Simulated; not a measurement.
# Geometry relaxation of GaCo3 (part 1 of 4)

GaCo3 (4 atoms in the cell), computed with DFT PBE, scalar-relativistic, plane waves, PAW, spin-polarised.

The structure was made by a generator, so it may or may not be a known phase. Figures and captions count atoms from 1; the log counts them from 0 in places.

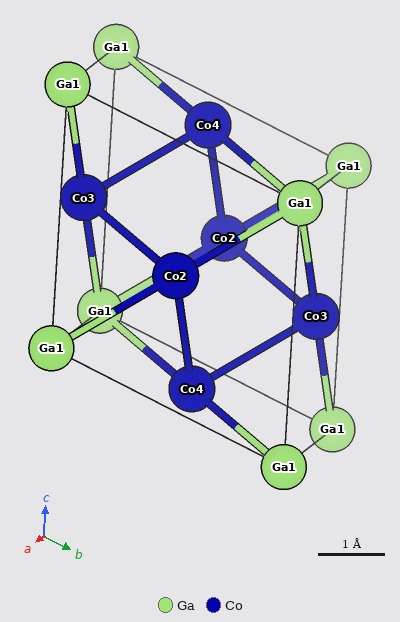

The structure as given in the input (ball-and-stick view of the cell of the calculation, seen slightly off an axis; atoms are numbered from 1 in the order of the input). Near neighbours in the crystal (not all of them lie inside the picture): Ga has 6 Co at 2.38 Å; Co has 4 Co at 2.38 Å and 2 Ga at 2.38 Å.

Input file
```yaml
crystal:
  lattice:
    - [-2.38026598, 2.38026598, 2.38026598]
    - [2.38026598, -2.38026598, 2.38026598]
    - [2.38026598, 2.38026598, -2.38026598]
  atoms:
    - { symbol: Ga, position: [0.0, 0.0, 0.0] }
    - { symbol: Co, position: [0.0, 0.5, 0.5], spin: 3.0 }
    - { symbol: Co, position: [0.5, 0.0, 0.5], spin: -3.0 }
    - { symbol: Co, position: [0.5, 0.5, 0.0], spin: -3.0 }
basis:
  ecutwfc: 420
kpoints:
  mp_grid: { grid: [6, 6, 6] }
hamiltonian:
  xc: pbe
scf:
  occupations: { method: gaussian, width: 0.1 }
  lower_state_search: "off"
output:
  forces: true
  stress: true
  eigenvalues: true
  populations: true
magnetization:
  spin_polarized: true
relax:
  adjacent_minimum: "off"
  f_tol: 0.04
  max_steps: 70
  cell: { stress_tol: 0.4 }
```

Launched with:
```bash
dft run input.yaml --threads 1 --pin off --max-ram 2560MiB --backend cpu --events-out ev --progress --plain --runs-dir out
```

Log
```
Engine: dft, x86_64-unknown-linux-gnu
Pseudopotentials: kind: paw
Pseudopotential: Ga, paw, valence charge 13, recommended cutoff 420 eV (normal), Ga.paw
Pseudopotential: Co, paw, valence charge 17, recommended cutoff 420 eV (normal), Co.paw
Functional definition: PBE
  parameter kappa = 0.804
  parameter beta = 0.06672455060314922
  exchange = pbe_x(kappa = kappa, mu = beta*pi^2/3)
  correlation = pbe_c(beta = beta)
Crystal: 4 atoms, lattice volume = 53.943 Å³
Basis set: ecut = 420 eV, 1055 PW (Γ), exchange–correlation on 60×60×60 points (8 copies of the dense FFT grid, shifted against one another)
Bands: 44, of which v1, the nominal top of the filled ones, is band 32 counted from 1 (31 counted from 0)
Symmetry: 16 space group operations
Space group: I4/mmm (ITA 139), of the structure as read, at distance tolerance 3.8e-5 Å
Magnetic group: BNS 139.531 (UNI 1191), of the structure as read, at distance tolerance 3.8e-5 Å
k-points: 30 of 216
Non-local potential: Ga, projectors of the file, l = 0: 2, l = 1: 2, l = 2: 3, l = 3: 1
Non-local potential: Co, projectors of the file, l = 0: 3, l = 1: 2, l = 2: 3, l = 3: 1
PAW form: soft (Blöchl's): semilocal exchange-correlation on the pseudo side does not see the compensation charge
PAW one-centre angular grid: Ga, 590 points (default); XC on 64 Gauss nodes
PAW one-centre angular grid: Co, 590 points (default); XC on 64 Gauss nodes
Initial density: superposition of atomic densities (chi_scale 0.1, normalization cell)
Starting moments: Σ|m| = 9 μB on 3 of 4 sites
Initial wavefunctions: pseudopotential atomic-orbital guess
Functional: x = pbe(κ = 0.804, μ = 0.2195149727645171), c = pbe(β = 0.06672455060314922)
SCF iter   1: F=—  HF=-19157.827738 eV  |F-HF|=—  |Δ(HF+E_count)|=         —  Δρ=1.44e-1 (↑1.05e-1 ↓1.44e-1)  dr2=4.10e0  dr2_m=6.93e0  M=-2.331 μB ∫|m|=5.337 μB  β_m=0.30  ethr=3.10e-3  ⟨swp⟩=5.3  Hψ=8842  notcnv=0  defer=60
preconditioner: auto → Kerker (q_TF=auto, 2.807 Å⁻¹)  [metal: Δε(μ)=0.004 eV  Ē_g=11.719 eV  σ=0.100 eV  W_gap=0.02  n_scr=18 (ndim 8)  ℏωp=32.0 eV  f_vac=0.000  D(μ)=8.40/eV (n_scr^D=140)]
spin=Collinear: Kerker preconditioning applied to the charge; magnetization (m = ρ↑ − ρ↓) channel mixes plain (no charge-response kernel on spin).
SCF iter   2: F=—  HF=-19157.912579 eV  |F-HF|=—  |Δ(HF+E_count)|=   8.48e-2  Δρ=1.95e-1 (↑1.95e-1 ↓1.12e-1)  dr2=1.50e1  dr2_m=8.55e0  M=-0.001 μB ∫|m|=5.668 μB  β_m=0.30  ethr=3.10e-3  ⟨swp⟩=2.6  Hψ=4139  notcnv=0  defer=263
SCF iter   3: F=—  HF=-19157.599257 eV  |F-HF|=—  |Δ(HF+E_count)|=   3.13e-1  Δρ=1.56e-1 (↑7.77e-2 ↓1.56e-1)  dr2=3.23e0  dr2_m=6.65e0  M=-2.473 μB ∫|m|=5.631 μB  β_m=0.30  ethr=3.10e-3  ⟨swp⟩=2.4  Hψ=3905  notcnv=0  defer=257
Mixer restart at iter 3: flushing history
spin-set hold released at iteration 3 (the charge has settled, or the pull on large starting moments outlasts its swing): the magnetisation degrees of freedom join the quasi-Newton model from the next iteration; the mixer history was flushed
SCF iter   4: F=—  HF=-19158.639896 eV  |F-HF|=—  |Δ(HF+E_count)|=    1.04e0  Δρ=1.91e-1 (↑1.91e-1 ↓1.10e-1)  dr2=2.07e1  dr2_m=6.59e0  M=0.354 μB ∫|m|=5.392 μB  β_m=0.24  ethr=3.10e-3  ⟨swp⟩=2.5  Hψ=3878  notcnv=0  defer=263  recentre
SCF iter   5: F=—  HF=-19158.480390 eV  |F-HF|=—  |Δ(HF+E_count)|=   1.60e-1  Δρ=2.13e-1 (↑5.49e-2 ↓2.13e-1)  dr2=1.79e1  dr2_m=7.11e0  M=-3.549 μB ∫|m|=5.355 μB  β_m=0.08  ethr=3.10e-3  ⟨swp⟩=2.8  Hψ=4452  notcnv=0  defer=267
SCF iter   6: F=—  HF=-19158.205381 eV  |F-HF|=—  |Δ(HF+E_count)|=   2.75e-1  Δρ=6.16e-2 (↑6.16e-2 ↓5.71e-2)  dr2=1.64e-1  dr2_m=1.70e0  M=-1.454 μB ∫|m|=5.086 μB  β_m=0.16  ethr=3.10e-3  ⟨swp⟩=2.2  Hψ=3609  notcnv=0  defer=269
SCF iter   7: F=—  HF=-19158.487639 eV  |F-HF|=—  |Δ(HF+E_count)|=   2.82e-1  Δρ=2.68e-2 (↑1.02e-2 ↓2.68e-2)  dr2=2.17e-1  dr2_m=1.40e-1  M=-1.646 μB ∫|m|=4.268 μB  β_m=0.30  ethr=2.57e-4  ⟨swp⟩=2.2  Hψ=4053  notcnv=0  defer=264
SCF iter   8: F=—  HF=-19158.496620 eV  |F-HF|=—  |Δ(HF+E_count)|=   8.98e-3  Δρ=1.46e-2 (↑9.15e-3 ↓1.46e-2)  dr2=6.54e-2  dr2_m=4.97e-2  M=-1.561 μB ∫|m|=4.055 μB  β_m=0.65  ethr=2.57e-4  ⟨swp⟩=1.6  Hψ=3064  notcnv=0  defer=257
SCF iter   9: F=—  HF=-19158.536143 eV  |F-HF|=—  |Δ(HF+E_count)|=   3.95e-2  Δρ=2.23e-2 (↑1.34e-2 ↓2.23e-2)  dr2=3.50e-1  dr2_m=7.67e-2  M=-1.763 μB ∫|m|=3.876 μB  β_m=0.82  ethr=1.02e-4  ⟨swp⟩=2.0  Hψ=3551  notcnv=0  defer=257  recentre
SCF iter  10: F=—  HF=-19158.562275 eV  |F-HF|=—  |Δ(HF+E_count)|=   2.61e-2  Δρ=1.16e-2 (↑1.16e-2 ↓1.03e-2)  dr2=1.87e-1  dr2_m=6.51e-3  M=-1.475 μB ∫|m|=3.643 μB  β_m=0.76  ethr=1.02e-4  ⟨swp⟩=2.1  Hψ=4183  notcnv=0  defer=257
SCF iter  11: F=—  HF=-19158.559214 eV  |F-HF|=—  |Δ(HF+E_count)|=   3.06e-3  Δρ=6.90e-3 (↑6.90e-3 ↓2.09e-3)  dr2=2.25e-2  dr2_m=6.10e-3  M=-1.582 μB ∫|m|=3.551 μB  β_m=0.88  ethr=1.02e-4  ⟨swp⟩=2.0  Hψ=3543  notcnv=0  defer=258
SCF iter  12: F=—  HF=-19158.565656 eV  |F-HF|=—  |Δ(HF+E_count)|=   6.44e-3  Δρ=1.10e-2 (↑6.73e-3 ↓1.10e-2)  dr2=9.31e-2  dr2_m=1.54e-2  M=-1.749 μB ∫|m|=3.461 μB  β_m=0.94  ethr=3.51e-5  ⟨swp⟩=2.1  Hψ=3410  notcnv=0  defer=258  recentre
SCF iter  13: F=—  HF=-19158.561684 eV  |F-HF|=—  |Δ(HF+E_count)|=   3.97e-3  Δρ=4.62e-3 (↑2.89e-3 ↓4.62e-3)  dr2=1.62e-3  dr2_m=6.78e-3  M=-1.657 μB ∫|m|=3.466 μB  β_m=0.43  ethr=3.51e-5  ⟨swp⟩=2.0  Hψ=2925  notcnv=0  defer=258
SCF iter  14: F=—  HF=-19158.564310 eV  |F-HF|=—  |Δ(HF+E_count)|=   2.63e-3  Δρ=4.90e-3 (↑3.74e-3 ↓4.90e-3)  dr2=8.58e-3  dr2_m=7.19e-3  M=-1.714 μB ∫|m|=3.376 μB  β_m=0.15  ethr=2.54e-6  ⟨swp⟩=2.0  Hψ=3331  notcnv=0  defer=258
SCF iter  15: F=—  HF=-19158.565511 eV  |F-HF|=—  |Δ(HF+E_count)|=   1.20e-3  Δρ=5.13e-3 (↑3.45e-3 ↓5.13e-3)  dr2=1.02e-2  dr2_m=6.75e-3  M=-1.762 μB ∫|m|=3.334 μB  β_m=0.98  ethr=2.54e-6  ⟨swp⟩=2.0  Hψ=3307  notcnv=0  defer=260
SCF iter  16: F=—  HF=-19158.572556 eV  |F-HF|=—  |Δ(HF+E_count)|=   7.04e-3  Δρ=1.10e-2 (↑9.19e-3 ↓1.10e-2)  dr2=1.24e-1  dr2_m=1.55e-2  M=-1.983 μB ∫|m|=3.180 μB  β_m=0.99  ethr=2.54e-6  ⟨swp⟩=2.3  Hψ=4563  notcnv=0  defer=260  recentre
SCF iter  17: F=—  HF=-19158.571728 eV  |F-HF|=—  |Δ(HF+E_count)|=   8.28e-4  Δρ=1.23e-2 (↑8.54e-3 ↓1.23e-2)  dr2=1.09e-1  dr2_m=2.66e-2  M=-2.153 μB ∫|m|=3.326 μB  β_m=0.89  ethr=2.54e-6  ⟨swp⟩=2.3  Hψ=4902  notcnv=0  defer=260
SCF iter  18: F=—  HF=-19158.578949 eV  |F-HF|=—  |Δ(HF+E_count)|=   7.22e-3  Δρ=1.23e-2 (↑8.30e-3 ↓1.23e-2)  dr2=2.12e-2  dr2_m=4.83e-2  M=-2.447 μB ∫|m|=3.222 μB  β_m=0.90  ethr=2.54e-6  ⟨swp⟩=2.1  Hψ=4699  notcnv=0  defer=258
SCF iter  19: F=—  HF=-19158.571176 eV  |F-HF|=—  |Δ(HF+E_count)|=   7.77e-3  Δρ=4.25e-3 (↑4.16e-3 ↓4.25e-3)  dr2=1.05e-2  dr2_m=5.98e-3  M=-1.991 μB ∫|m|=3.213 μB  β_m=0.97  ethr=2.54e-6  ⟨swp⟩=2.2  Hψ=4557  notcnv=0  defer=258
SCF iter  20: F=—  HF=-19158.568833 eV  |F-HF|=—  |Δ(HF+E_count)|=   2.34e-3  Δρ=4.06e-3 (↑1.34e-3 ↓4.06e-3)  dr2=4.82e-3  dr2_m=2.63e-3  M=-1.862 μB ∫|m|=3.249 μB  β_m=0.99  ethr=2.54e-6  ⟨swp⟩=2.4  Hψ=4480  notcnv=0  defer=258
SCF iter  21: F=—  HF=-19158.566985 eV  |F-HF|=—  |Δ(HF+E_count)|=   1.85e-3  Δρ=3.20e-3 (↑3.20e-3 ↓2.63e-3)  dr2=1.72e-3  dr2_m=3.64e-3  M=-1.809 μB ∫|m|=3.205 μB  β_m=0.99  ethr=2.54e-6  ⟨swp⟩=2.0  Hψ=4413  notcnv=0  defer=258
SCF iter  22: F=—  HF=-19158.565886 eV  |F-HF|=—  |Δ(HF+E_count)|=   1.10e-3  Δρ=2.96e-3 (↑2.88e-3 ↓2.96e-3)  dr2=9.17e-4  dr2_m=3.90e-3  M=-1.758 μB ∫|m|=3.226 μB  β_m=0.33  ethr=2.54e-6  ⟨swp⟩=1.5  Hψ=2885  notcnv=0  defer=258
SCF iter  23: F=—  HF=-19158.567225 eV  |F-HF|=—  |Δ(HF+E_count)|=   1.34e-3  Δρ=2.51e-3 (↑2.51e-3 ↓2.06e-3)  dr2=1.14e-4  dr2_m=2.55e-3  M=-1.818 μB ∫|m|=3.201 μB  β_m=0.26  ethr=1.43e-6  ⟨swp⟩=2.0  Hψ=3176  notcnv=0  defer=258
SCF iter  24: F=—  HF=-19158.568320 eV  |F-HF|=—  |Δ(HF+E_count)|=   1.09e-3  Δρ=2.41e-3 (↑2.41e-3 ↓1.93e-3)  dr2=2.25e-4  dr2_m=2.27e-3  M=-1.879 μB ∫|m|=3.180 μB  β_m=0.64  ethr=1.79e-7  ⟨swp⟩=2.1  Hψ=4347  notcnv=0  defer=258
SCF iter  25: F=—  HF=-19158.565963 eV  |F-HF|=—  |Δ(HF+E_count)|=   2.36e-3  Δρ=2.76e-3 (↑2.68e-3 ↓2.76e-3)  dr2=3.36e-4  dr2_m=3.53e-3  M=-1.756 μB ∫|m|=3.233 μB  β_m=0.98  ethr=1.79e-7  ⟨swp⟩=2.6  Hψ=4617  notcnv=0  defer=258
SCF iter  26: F=—  HF=-19158.566712 eV  |F-HF|=—  |Δ(HF+E_count)|=   7.49e-4  Δρ=2.57e-3 (↑2.51e-3 ↓2.57e-3)  dr2=2.08e-4  dr2_m=3.10e-3  M=-1.791 μB ∫|m|=3.214 μB  β_m=0.12  ethr=1.79e-7  ⟨swp⟩=2.0  Hψ=4132  notcnv=0  defer=258
SCF iter  27: F=—  HF=-19158.569111 eV  |F-HF|=—  |Δ(HF+E_count)|=   2.40e-3  Δρ=2.63e-3 (↑2.63e-3 ↓1.84e-3)  dr2=4.77e-4  dr2_m=2.33e-3  M=-1.914 μB ∫|m|=3.211 μB  β_m=0.22  ethr=1.79e-7  ⟨swp⟩=2.8  Hψ=4754  notcnv=0  defer=258
SCF iter  28: F=—  HF=-19158.572161 eV  |F-HF|=—  |Δ(HF+E_count)|=   3.05e-3  Δρ=3.30e-3 (↑3.30e-3 ↓2.37e-3)  dr2=3.99e-4  dr2_m=3.95e-3  M=-2.086 μB ∫|m|=3.147 μB  β_m=0.58  ethr=1.79e-7  ⟨swp⟩=2.9  Hψ=4818  notcnv=0  defer=258
SCF iter  29: F=—  HF=-19158.584578 eV  |F-HF|=—  |Δ(HF+E_count)|=   1.24e-2  Δρ=1.02e-2 (↑1.02e-2 ↓7.78e-3)  dr2=4.60e-3  dr2_m=3.91e-2  M=-2.528 μB ∫|m|=3.112 μB  β_m=0.60  ethr=1.79e-7  ⟨swp⟩=3.1  Hψ=5570  notcnv=0  defer=258  recentre
SCF iter  30: F=—  HF=-19158.572434 eV  |F-HF|=—  |Δ(HF+E_count)|=   1.21e-2  Δρ=3.57e-3 (↑3.57e-3 ↓2.30e-3)  dr2=1.61e-3  dr2_m=4.01e-3  M=-2.101 μB ∫|m|=3.133 μB  β_m=0.80  ethr=1.79e-7  ⟨swp⟩=3.0  Hψ=5641  notcnv=0  defer=258
SCF iter  31: F=—  HF=-19158.574152 eV  |F-HF|=—  |Δ(HF+E_count)|=   1.72e-3  Δρ=4.23e-3 (↑4.23e-3 ↓3.72e-3)  dr2=4.14e-4  dr2_m=7.63e-3  M=-2.197 μB ∫|m|=3.133 μB  β_m=0.90  ethr=1.79e-7  ⟨swp⟩=2.0  Hψ=4418  notcnv=0  defer=258
SCF iter  32: F=—  HF=-19158.575500 eV  |F-HF|=—  |Δ(HF+E_count)|=   1.35e-3  Δρ=4.81e-3 (↑4.81e-3 ↓3.86e-3)  dr2=1.37e-3  dr2_m=8.99e-3  M=-2.250 μB ∫|m|=3.123 μB  β_m=0.26  ethr=1.79e-7  ⟨swp⟩=2.0  Hψ=4172  notcnv=0  defer=258
SCF iter  33: F=—  HF=-19158.572953 eV  |F-HF|=—  |Δ(HF+E_count)|=   2.55e-3  Δρ=3.66e-3 (↑3.66e-3 ↓2.66e-3)  dr2=1.11e-3  dr2_m=4.72e-3  M=-2.132 μB ∫|m|=3.133 μB  β_m=0.70  ethr=1.79e-7  ⟨swp⟩=2.2  Hψ=4323  notcnv=0  defer=258
SCF iter  34: F=—  HF=-19158.568992 eV  |F-HF|=—  |Δ(HF+E_count)|=   3.96e-3  Δρ=2.62e-3 (↑2.62e-3 ↓1.62e-3)  dr2=9.23e-4  dr2_m=2.10e-3  M=-1.905 μB ∫|m|=3.188 μB  β_m=0.85  ethr=1.79e-7  ⟨swp⟩=3.0  Hψ=5082  notcnv=0  defer=258
SCF iter  35: F=—  HF=-19158.570518 eV  |F-HF|=—  |Δ(HF+E_count)|=   1.53e-3  Δρ=2.89e-3 (↑2.89e-3 ↓1.64e-3)  dr2=1.41e-3  dr2_m=2.36e-3  M=-1.995 μB ∫|m|=3.168 μB  β_m=0.31  ethr=1.79e-7  ⟨swp⟩=2.2  Hψ=4368  notcnv=0  defer=258
SCF iter  36: F=—  HF=-19158.568364 eV  |F-HF|=—  |Δ(HF+E_count)|=   2.15e-3  Δρ=2.51e-3 (↑2.51e-3 ↓1.77e-3)  dr2=7.34e-4  dr2_m=2.14e-3  M=-1.869 μB ∫|m|=3.203 μB  β_m=0.22  ethr=1.79e-7  ⟨swp⟩=2.5  Hψ=4500  notcnv=0  defer=258
SCF iter  37: F=—  HF=-19158.565548 eV  |F-HF|=—  |Δ(HF+E_count)|=   2.82e-3  Δρ=3.17e-3 (↑3.17e-3 ↓1.86e-3)  dr2=9.07e-4  dr2_m=3.07e-3  M=-1.718 μB ∫|m|=3.268 μB  β_m=0.28  ethr=1.79e-7  ⟨swp⟩=2.9  Hψ=4873  notcnv=0  defer=258
SCF iter  38: F=—  HF=-19158.552386 eV  |F-HF|=—  |Δ(HF+E_count)|=   1.32e-2  Δρ=7.17e-3 (↑7.17e-3 ↓6.07e-3)  dr2=3.49e-3  dr2_m=2.02e-2  M=-1.402 μB ∫|m|=3.434 μB  β_m=0.31  ethr=1.79e-7  ⟨swp⟩=3.1  Hψ=6216  notcnv=0  defer=258  recentre
SCF iter  39: F=—  HF=-19158.558901 eV  |F-HF|=—  |Δ(HF+E_count)|=   6.51e-3  Δρ=5.13e-3 (↑5.13e-3 ↓4.19e-3)  dr2=1.48e-3  dr2_m=1.02e-2  M=-1.518 μB ∫|m|=3.354 μB  β_m=0.66  ethr=1.79e-7  ⟨swp⟩=2.3  Hψ=4894  notcnv=0  defer=258
SCF iter  40: F=—  HF=-19158.560441 eV  |F-HF|=—  |Δ(HF+E_count)|=   1.54e-3  Δρ=4.67e-3 (↑4.67e-3 ↓3.93e-3)  dr2=1.17e-3  dr2_m=8.64e-3  M=-1.557 μB ∫|m|=3.331 μB  β_m=0.11  ethr=1.79e-7  ⟨swp⟩=2.0  Hψ=3941  notcnv=0  defer=258
SCF iter  41: F=—  HF=-19158.564374 eV  |F-HF|=—  |Δ(HF+E_count)|=   3.93e-3  Δρ=3.40e-3 (↑3.40e-3 ↓2.70e-3)  dr2=8.58e-4  dr2_m=4.33e-3  M=-1.681 μB ∫|m|=3.262 μB  β_m=0.33  ethr=1.79e-7  ⟨swp⟩=2.9  Hψ=4744  notcnv=0  defer=258
SCF iter  42: F=—  HF=-19158.571008 eV  |F-HF|=—  |Δ(HF+E_count)|=   6.63e-3  Δρ=3.11e-3 (↑3.11e-3 ↓2.50e-3)  dr2=1.22e-3  dr2_m=3.43e-3  M=-2.031 μB ∫|m|=3.145 μB  β_m=0.33  ethr=1.79e-7  ⟨swp⟩=3.1  Hψ=5715  notcnv=0  defer=258
SCF iter  43: F=—  HF=-19158.577597 eV  |F-HF|=—  |Δ(HF+E_count)|=   6.59e-3  Δρ=6.36e-3 (↑6.36e-3 ↓5.33e-3)  dr2=3.15e-3  dr2_m=1.57e-2  M=-2.329 μB ∫|m|=3.106 μB  β_m=0.11  ethr=1.79e-7  ⟨swp⟩=3.0  Hψ=5196  notcnv=0  defer=258  recentre
SCF iter  44: F=—  HF=-19158.566922 eV  |F-HF|=—  |Δ(HF+E_count)|=   1.07e-2  Δρ=2.74e-3 (↑2.74e-3 ↓2.30e-3)  dr2=6.58e-4  dr2_m=2.89e-3  M=-1.793 μB ∫|m|=3.215 μB  β_m=0.23  ethr=1.79e-7  ⟨swp⟩=3.2  Hψ=6497  notcnv=0  defer=258
SCF iter  45: F=—  HF=-19158.556106 eV  |F-HF|=—  |Δ(HF+E_count)|=   1.08e-2  Δρ=5.95e-3 (↑5.95e-3 ↓4.92e-3)  dr2=2.46e-3  dr2_m=1.38e-2  M=-1.461 μB ∫|m|=3.398 μB  β_m=0.35  ethr=1.79e-7  ⟨swp⟩=3.0  Hψ=6283  notcnv=0  defer=258  recentre
SCF iter  46: F=—  HF=-19158.560422 eV  |F-HF|=—  |Δ(HF+E_count)|=   4.32e-3  Δρ=4.56e-3 (↑4.56e-3 ↓3.72e-3)  dr2=1.37e-3  dr2_m=8.05e-3  M=-1.553 μB ∫|m|=3.338 μB  β_m=0.26  ethr=1.79e-7  ⟨swp⟩=2.6  Hψ=4608  notcnv=0  defer=258
SCF iter  47: F=—  HF=-19158.566428 eV  |F-HF|=—  |Δ(HF+E_count)|=   6.01e-3  Δρ=2.87e-3 (↑2.87e-3 ↓2.46e-3)  dr2=6.71e-4  dr2_m=3.23e-3  M=-1.768 μB ∫|m|=3.223 μB  β_m=0.32  ethr=1.79e-7  ⟨swp⟩=3.0  Hψ=5200  notcnv=0  defer=258
SCF iter  48: F=—  HF=-19158.555943 eV  |F-HF|=—  |Δ(HF+E_count)|=   1.05e-2  Δρ=6.08e-3 (↑6.08e-3 ↓5.06e-3)  dr2=2.76e-3  dr2_m=1.43e-2  M=-1.457 μB ∫|m|=3.397 μB  β_m=0.66  ethr=1.79e-7  ⟨swp⟩=3.1  Hψ=5830  notcnv=0  defer=258  recentre
SCF iter  49: F=—  HF=-19158.560928 eV  |F-HF|=—  |Δ(HF+E_count)|=   4.98e-3  Δρ=4.47e-3 (↑4.47e-3 ↓3.66e-3)  dr2=1.50e-3  dr2_m=7.65e-3  M=-1.566 μB ∫|m|=3.328 μB  β_m=0.83  ethr=1.79e-7  ⟨swp⟩=2.6  Hψ=4711  notcnv=0  defer=258
SCF iter  50: F=—  HF=-19158.560958 eV  |F-HF|=—  |Δ(HF+E_count)|=   2.99e-5  Δρ=4.46e-3 (↑4.46e-3 ↓3.88e-3)  dr2=9.69e-4  dr2_m=8.12e-3  M=-1.569 μB ∫|m|=3.327 μB  β_m=0.07  ethr=1.79e-7  ⟨swp⟩=1.0  Hψ=2509  notcnv=0  defer=258
SCF iter  51: F=—  HF=-19158.562920 eV  |F-HF|=—  |Δ(HF+E_count)|=   1.96e-3  Δρ=4.12e-3 (↑4.12e-3 ↓3.54e-3)  dr2=1.84e-3  dr2_m=6.35e-3  M=-1.620 μB ∫|m|=3.289 μB  β_m=0.15  ethr=1.79e-7  ⟨swp⟩=2.1  Hψ=4056  notcnv=0  defer=258
SCF iter  52: F=—  HF=-19158.567733 eV  |F-HF|=—  |Δ(HF+E_count)|=   4.81e-3  Δρ=3.01e-3 (↑3.01e-3 ↓2.55e-3)  dr2=1.26e-3  dr2_m=3.15e-3  M=-1.831 μB ∫|m|=3.194 μB  β_m=0.17  ethr=1.79e-7  ⟨swp⟩=3.0  Hψ=5152  notcnv=0  defer=258
SCF iter  53: F=—  HF=-19158.572824 eV  |F-HF|=—  |Δ(HF+E_count)|=   5.09e-3  Δρ=3.83e-3 (↑3.83e-3 ↓3.15e-3)  dr2=1.57e-3  dr2_m=5.44e-3  M=-2.128 μB ∫|m|=3.122 μB  β_m=0.26  ethr=1.79e-7  ⟨swp⟩=3.0  Hψ=5643  notcnv=0  defer=258
SCF iter  54: F=—  HF=-19158.586856 eV  |F-HF|=—  |Δ(HF+E_count)|=   1.40e-2  Δρ=1.13e-2 (↑1.13e-2 ↓9.03e-3)  dr2=1.01e-2  dr2_m=4.81e-2  M=-2.576 μB ∫|m|=3.115 μB  β_m=0.11  ethr=1.79e-7  ⟨swp⟩=3.0  Hψ=5587  notcnv=0  defer=258  recentre
SCF iter  55: F=—  HF=-19158.570127 eV  |F-HF|=—  |Δ(HF+E_count)|=   1.67e-2  Δρ=2.81e-3 (↑2.81e-3 ↓2.43e-3)  dr2=7.63e-4  dr2_m=3.05e-3  M=-1.977 μB ∫|m|=3.157 μB  β_m=0.09  ethr=1.79e-7  ⟨swp⟩=3.1  Hψ=6504  notcnv=0  defer=258
SCF iter  56: F=—  HF=-19158.564960 eV  |F-HF|=—  |Δ(HF+E_count)|=   5.17e-3  Δρ=3.12e-3 (↑3.12e-3 ↓2.63e-3)  dr2=7.04e-4  dr2_m=3.84e-3  M=-1.702 μB ∫|m|=3.257 μB  β_m=0.12  ethr=1.79e-7  ⟨swp⟩=3.0  Hψ=5502  notcnv=0  defer=258
```

Cost: the PBE cell relaxation behind this (4 atoms in its input) needed 2.5 min (wall time) on one thread of AMD EPYC 7R43 (Zen 3), with a peak memory of 0.74 GiB. The host was shared, so the time is rough. The program was a development build.
